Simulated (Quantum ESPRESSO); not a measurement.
# Bands of TiSeS along high-symmetry lines

A single layer of TiSeS with a hexagonal cell, 3.1 Å from its lowest to its highest nuclei, a = 3.421 Å in the plane. The plot shows bands computed with PBE in Quantum ESPRESSO (a plane-wave cutoff of 1415 eV). Dots are the computed points. Zero is the top of the valence band.

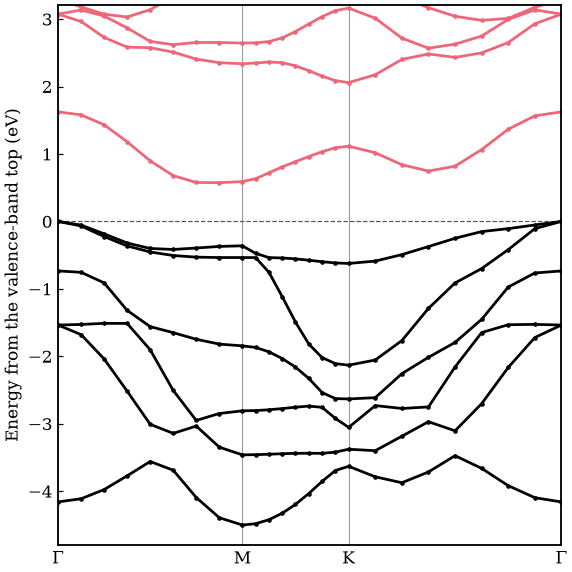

Along this path the valence-band top lies at Γ and the conduction-band bottom between M and Γ (about 13 % of the way from M). That makes an indirect gap of 0.57 eV. Vertical transitions start at 0.95 eV, between M and Γ (about 13 % of the way from M). The top valence bands (6 of them) reach down to −4.5 eV. PBE as a rule gives too small a gap, so the measured one is probably larger. The run leaves out spin–orbit coupling, which splits some of these bands by up to a few tenths of an eV.

| point | highest filled (eV) | lowest empty (eV) | difference (eV) |
| --- | --- | --- | --- |
| Γ | 0.00 | 1.62 | 1.62 |
| M | −0.36 | 0.59 | 0.95 |
| K | −0.62 | 1.12 | 1.74 |

Wall times in the study that this comes from, which may hold more runs than are used here (Quantum ESPRESSO's pw.x, PBE, TiSeS, 3 atoms, cutoff 104 Ry), all on 4 MPI ranks of Arm Neoverse V1, shared host:

| run | k-mesh | wall time |
| --- | --- | --- |
| SCF | 12×12×1 | 60 s |
| bands at fixed density | – | 19 s |

Each time is that of one step. Some steps read the files of earlier runs, which need not all be listed here.

[This study's Quantum ESPRESSO runs used version 7.5.]
